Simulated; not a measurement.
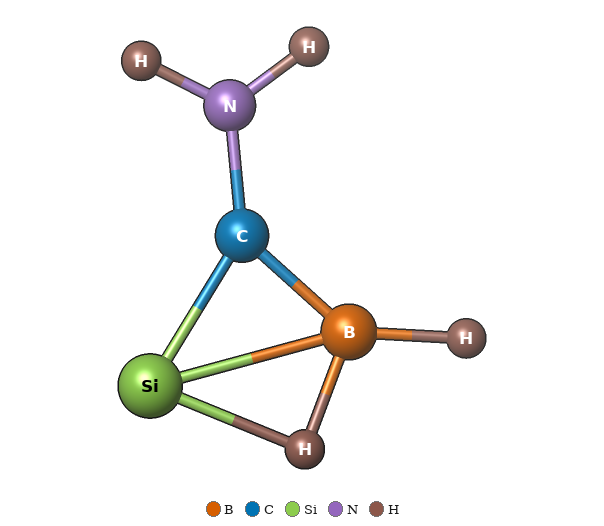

All atoms lie in one plane, which faces the viewer. The computed structure is the end point of a PBE-D4/def2-SVP optimisation. No frequency run is at hand to confirm it as a minimum.

List the symmetry elements and name the point group.

Answer. It has 1 mirror plane, so the point group is Cs. The group has 2 operations. The geometry is achiral, and symmetry allows a dipole moment.

The calculation behind this (8 atoms in its input) took 34 s of wall time on 2 threads of Intel Xeon 6975P-C. The host was shared, so the time is rough. The program was a development build.
